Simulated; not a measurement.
CH4ClNSi (SMILES C=N[SiH2]Cl)

Input file:

```
crystal:
  periodic: [false, false, false]
  atoms:
    - { symbol: C, position_ang: [-0.82747, 1.34503, -0.17662] }
    - { symbol: "N", position_ang: [-0.03509, 0.57148, 0.39442] }
    - { symbol: Si, position_ang: [0.83122, 0.53241, 1.8786] }
    - { symbol: Cl, position_ang: [2.75523, 0.42318, 1.30199] }
    - { symbol: H, position_ang: [-1.26934, 1.17249, -1.16204] }
    - { symbol: H, position_ang: [-1.11546, 2.27002, 0.31769] }
    - { symbol: H, position_ang: [0.39939, -0.72004, 2.48179] }
    - { symbol: H, position_ang: [0.70931, 1.66751, 2.79262] }
basis:
  gaussian: { orbitals: def2-SVP }
hamiltonian:
  xc: pbe0
  dispersion: d4
relax:
  f_tol: 0.015
  max_steps: 40
output:
  orbitals: {}
```

Run with:

```sh
dft run input.yaml --threads 1 --pin off --max-ram 2048MiB --backend cpu --events-out ev --progress --plain --runs-dir out
```

The fields are those of the run's last geometry, not of the input's.

Computed with RKS PBE0-D4/def2-SVP.

Question: Predict the electron density and electron localisation function between the atoms.

Answer: C–N (1.26 Å): the density is about 2.8 e/Å³ at the midpoint; the ELF peaks at about 0.90 between the atoms: a short, multiple covalent bond.
Si–N (1.75 Å): ρ is about 1.1 e/Å³ halfway; the ELF peaks at about 0.95 between the atoms; a shared but strongly polarised pair.
C–H (1.11 Å): ρ is about 2 e/Å³ halfway; the ELF climbs to about 1 towards the hydrogen, as it does in any bond to H (an ordinary covalent bond to hydrogen).
Si–H (1.50 Å): ρ at the midpoint is about 0.77 e/Å³; the ELF climbs to about 1 towards the hydrogen.

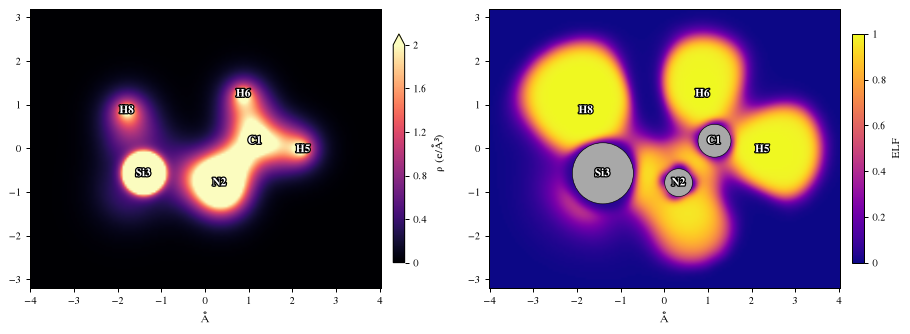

Computed electron density and electron localisation function on the plane of atoms N2, C1 and H5, in this order. Grey discs cover the atomic cores in the ELF map. 

The PBE0-D4/def2-SVP relaxation behind this (8 atoms in its input) took 51 s of wall time on one thread of Arm Neoverse V1, with a peak memory of 0.16 GiB. The host was shared, so the time is rough. The program was a development build.
